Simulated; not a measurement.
KLuSe2 (4 atoms in the cell), run with an electronic-structure code.

```
crystal:
  lattice:
    - [2.070067006815, 1.195153743608, 7.667605621003]
    - [-2.070067006815, 1.195153743608, 7.667605621003]
    - [0.0, -2.390307487267, 7.667605620995]
  atoms:
    - { symbol: K, position: [0.5, 0.5, 0.5] }
    - { symbol: Lu, position: [0.0, 0.0, 0.0] }
    - { symbol: Se, position: [0.2660219622, 0.2660219622, 0.2660219622] }
    - { symbol: Se, position: [0.7339780378, 0.7339780378, 0.7339780378] }
basis:
  ecutwfc: 420
  ecutrho_ratio: 4
kpoints:
  mp_grid: { grid: [10, 9, 11] }
hamiltonian:
  xc: pbe
scf:
  occupations: { method: gaussian, width: 0.05 }
  max_iter: 60
output:
  forces: true
  stress: true
```

Run as:
```bash
dft run input.yaml --threads 2 --pin off --max-ram 2662MiB --backend cpu --events-out ev --progress --plain --runs-dir out
```

How does the iteration go?

Answer. The run converged; it took 7 iterations. The residual falls at every step. The input holds an odd setting (a mesh that breaks the symmetry). The SCF closed; whether the result suffers can't be told from this run alone.

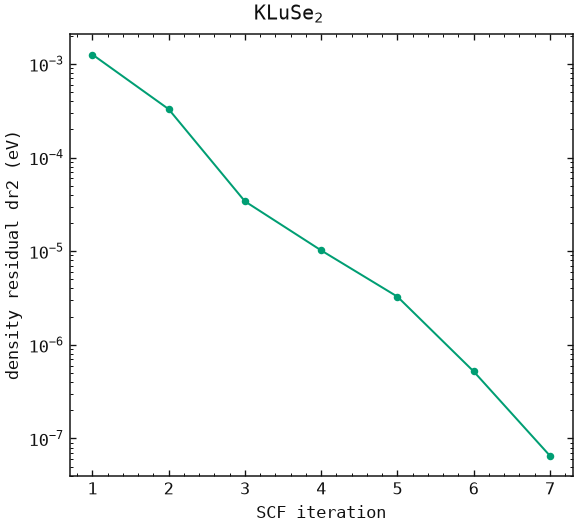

SCF iterations of a calculation: density residual dr2. The starting density is a sum of atomic densities corrected by a trained network.

The run behind this (4 atoms in its input) needed 63 s of wall time on 2 threads of Arm Neoverse V1, with a peak memory of 1.4 GiB. The host was shared, and the program was a development build.
